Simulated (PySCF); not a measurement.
C₃H₄N₂, SMILES `c1c[nH]cn1`.

Computed with PySCF, PBE0/def2-SVP, geometry: GFN2-xTB. No frequency check shows the geometry to be a minimum.

Geometry (Å), atoms numbered from 1:

```
C1       1.1591    0.1208    0.0000
C2       0.4567   -1.0488    0.0000
N3      -0.8611   -0.6866    0.0000
C4      -0.8913    0.6681    0.0000
N5       0.3058    1.1781    0.0000
H6       2.2197    0.2702    0.0000
H7       0.7699   -2.0723    0.0000
H8      -1.6491   -1.3130    0.0000
H9      -1.8008    1.2347    0.0000
```

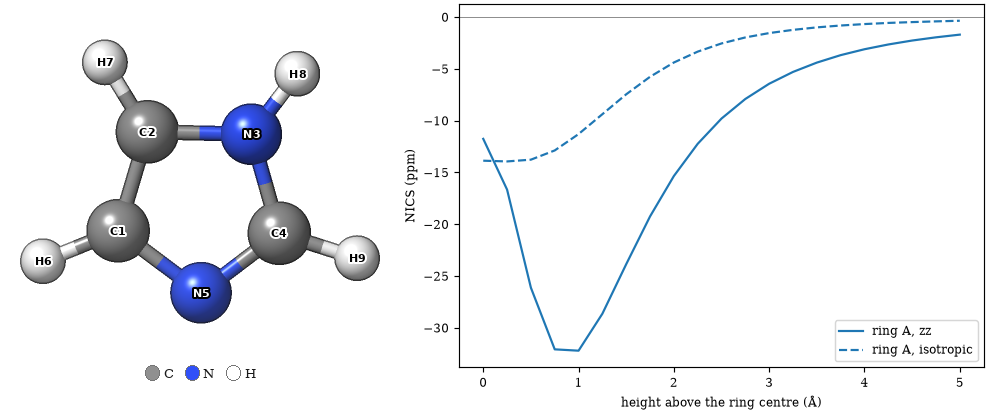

GIAO NICS scans along the ring normals; ring A: 5-membered ring C1/C2/N3/C4/N5.

### What does each scan say about the ring current?

Ring A is strongly diatropic (aromatic): NICSzz reaches −32.2 ppm at 1.00 Å; NICS(0) = −13.9, NICS(1) = −11.3, NICS(1)zz = −32.2 ppm.

### What absolute proton shieldings does the same calculation give?

From 23.7 ppm (H8) to 25.2 ppm (H7).

Time and hardware: the PySCF run behind this (9 atoms in its input) took 14 s (wall time) on one thread of Arm Neoverse V1. The host was shared with other jobs.
